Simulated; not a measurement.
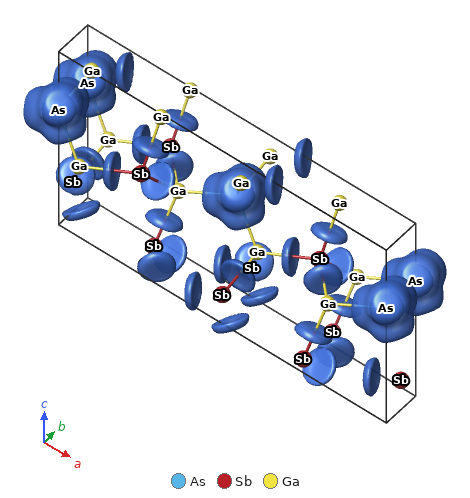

Figure. Ga4Sb3As. Isosurface of the ELF at 0.6 (blue), seen slightly off an axis. Core shells and regions of very low density are left out. Sticks mark near contacts.

Space group Cm; started from the ordered alloy on wurtzite lattice prototype, which need not be the ambient phase.

These are results of an electronic-structure code, DFT, PBE, plane waves, PAW, not measurements.

In a PAW calculation such maps are meaningful between the atoms, not at the nuclei.

### What do the ELF domains correspond to?

At this value the surface marks out 24 regions between bonded Ga–Sb atoms (shared pairs) and two regions on As in which the atom's valence shell and bonds are merged, counted in one cell of 16 atoms. Regions shared between cells count once.

Values along some short contacts:
Ga–As (2.53 Å): the ELF peaks at about 0.80 between the atoms; localised, covalent bonding. Ga–Sb (2.64 Å): the ELF peaks at about 0.70 between the atoms.

Timing: the PBE relaxation behind this (8 atoms in its input) needed 2.7 min of wall time on 2 threads of AMD EPYC 7R13 (Zen 3), with a peak memory of 1.2 GiB. The host was shared with other jobs. The program was a development build.
